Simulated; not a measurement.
## Two runs on C₆H₁₉NZr₂

System: C₆H₁₉NZr₂ ([(Me)3Zr]2NH), multiplicity 3.
Method of run 1: UKS r2SCAN-D4/def2-TZVP.

The geometry comes from this level: PBE-D4/def2-SVP. Text and figures count atoms from 1; the logs count them from 0 in places.

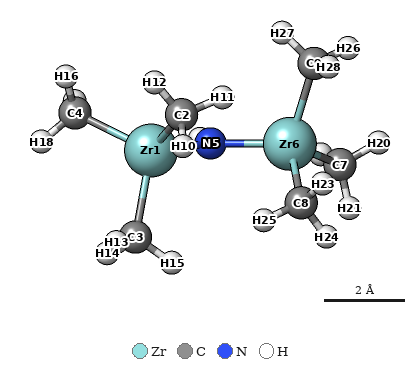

Fig. 1: The structure as given in the input (ball-and-stick view, seen at a tilt; atoms are numbered from 1 in the order of the input). Sticks mark near contacts. Bond lengths as drawn: C–H 1.11 to 1.12 Å, C–Zr 2.23 Å, H–N 1.04 Å and N–Zr 2.04 Å.

### Input, run 1
```yaml
crystal:
  periodic: [false, false, false]
  atoms:
    - {symbol: Zr, position_ang: [-1.133644, 0.142749, -1.420734]}
    - {symbol: C, position_ang: [-2.227519, -1.100943, 0.068030]}
    - {symbol: C, position_ang: [-0.199295, -1.228625, -2.916267]}
    - {symbol: C, position_ang: [-2.483246, 1.541252, -2.512691]}
    - {symbol: N, position_ang: [0.344390, 1.122703, -0.406569]}
    - {symbol: Zr, position_ang: [1.266072, 0.364339, 1.253372]}
    - {symbol: C, position_ang: [3.240790, 1.341370, 1.602727]}
    - {symbol: C, position_ang: [1.503137, -1.828219, 0.937161]}
    - {symbol: C, position_ang: [-0.028649, 0.681677, 3.044248]}
    - {symbol: H, position_ang: [-2.128280, -2.175133, -0.214002]}
    - {symbol: H, position_ang: [-1.866306, -1.000285, 1.116115]}
    - {symbol: H, position_ang: [-3.314001, -0.851420, 0.068776]}
    - {symbol: H, position_ang: [-0.919538, -2.040788, -3.176553]}
    - {symbol: H, position_ang: [0.033176, -0.680742, -3.859656]}
    - {symbol: H, position_ang: [0.741930, -1.712322, -2.573144]}
    - {symbol: H, position_ang: [-3.496303, 1.560948, -2.048716]}
    - {symbol: H, position_ang: [-2.114844, 2.590613, -2.553257]}
    - {symbol: H, position_ang: [-2.605372, 1.192695, -3.565006]}
    - {symbol: H, position_ang: [0.635933, 2.058717, -0.739202]}
    - {symbol: H, position_ang: [3.440018, 1.417850, 2.697545]}
    - {symbol: H, position_ang: [4.068927, 0.746318, 1.152493]}
    - {symbol: H, position_ang: [3.304536, 2.371823, 1.184601]}
    - {symbol: H, position_ang: [1.072103, -2.381708, 1.803211]}
    - {symbol: H, position_ang: [2.586108, -2.086835, 0.877037]}
    - {symbol: H, position_ang: [1.017291, -2.223683, 0.017598]}
    - {symbol: H, position_ang: [0.542310, 1.237078, 3.825047]}
    - {symbol: H, position_ang: [-0.968115, 1.243447, 2.853425]}
    - {symbol: H, position_ang: [-0.311600, -0.302847, 3.484401]}
basis:
  gaussian: {orbitals: def2-TZVP, initial_orbitals: start.molden}
magnetization: {spin_polarized: true, initial_magnetization: 2}
hamiltonian: {xc: r2scan, dispersion: d4}
scf: {omitted_lower_state_checks: [starts]}
output: {orbitals: {seedname: orbitals}}
```

Command:
```bash
dft run in.yaml --threads 4 --pin off --events-out ev --progress --plain --max-ram 6963MiB
```

Hardware: 4 threads of Arm Neoverse V2, 23 GiB of memory available, shared host.

### Output (run 1)
```
Functional definition: r2SCAN
  parameter k0 = 0.174
  parameter k1 = 0.065
  parameter a1 = 4.9479
  exchange = r2scan_x(k0 = k0, k1 = k1, a1 = a1)
  correlation = r2scan_c
these checks for a lower state are left out or cut short: starts
2713 factors; their error is unknown
mean field evaluation 1: about -10580.4162 eV, gradient 4.6e0 eV
mean field evaluation 2: about -10580.5530 eV, gradient 4.5e-1 eV
mean field evaluation 4: about -10580.5350 eV, gradient 8.6e-1 eV
mean field evaluation 8: about -10580.5449 eV, gradient 3.0e-2 eV
mean field evaluation 16: about -10580.5449 eV, gradient 1.2e-3 eV
mean field -10580.54494980 eV, -388.8278551540 hartree, gradient 3.0e-6 eV, S^2 2.005820; 0 other end points of the search recorded, 0 dependent functions left out
reference -10580.54498651 eV, -388.8278565033 hartree; 44, 42 occupied and 367, 369 virtual orbitals, 2713 factors
Total energy: -10580.75947225 eV, -388.8357387087 hartree
Checks for a lower state left out: starts
```

For run 2 the input was changed thus:
```diff
-magnetization: {spin_polarized: true, initial_magnetization: 2}
```

Predict how the results change.

With the same method and basis, run 2 lies 95.2 kcal/mol lower. The HOMO goes from −2.01 to −6.15 eV. The LUMO goes from −5.86 to −1.83 eV. Where the LUMO lies below the HOMO, the two belong to different spins, or the levels aren't filled from the bottom. On the same kind of shared host run 2 took about 0.11 times as long.

### Output (run 2)
```
Functional definition: r2SCAN
  parameter k0 = 0.174
  parameter k1 = 0.065
  parameter a1 = 4.9479
  exchange = r2scan_x(k0 = k0, k1 = k1, a1 = a1)
  correlation = r2scan_c
these checks for a lower state are left out or cut short: starts
2713 factors; their error is unknown
mean field evaluation 1: about -10584.6219 eV, gradient 6.5e0 eV
mean field evaluation 2: about -10584.7216 eV, gradient 8.5e-2 eV
mean field evaluation 4: about -10584.6752 eV, gradient 5.1e-4 eV
mean field -10584.67522059 eV, -388.9796398062 hartree, gradient 2.3e-5 eV, S^2 0.000000; 0 other end points of the search recorded, 0 dependent functions left out
reference -10584.67524747 eV, -388.9796407940 hartree; 43, 43 occupied and 368, 368 virtual orbitals, 2713 factors
Total energy: -10584.88973321 eV, -388.9875229995 hartree
Checks for a lower state left out: starts
```

### The two runs side by side

```csv
quantity,run 1,run 2
outcome,converged,converged
total energy (hartree),−388.835739,−388.987523
HOMO (eV),−2.01,−6.15
LUMO (eV),−5.86,−1.83
⟨S²⟩,2.006,–
basis functions,411,411
wall time (shared host),2.9 min,19 s
```
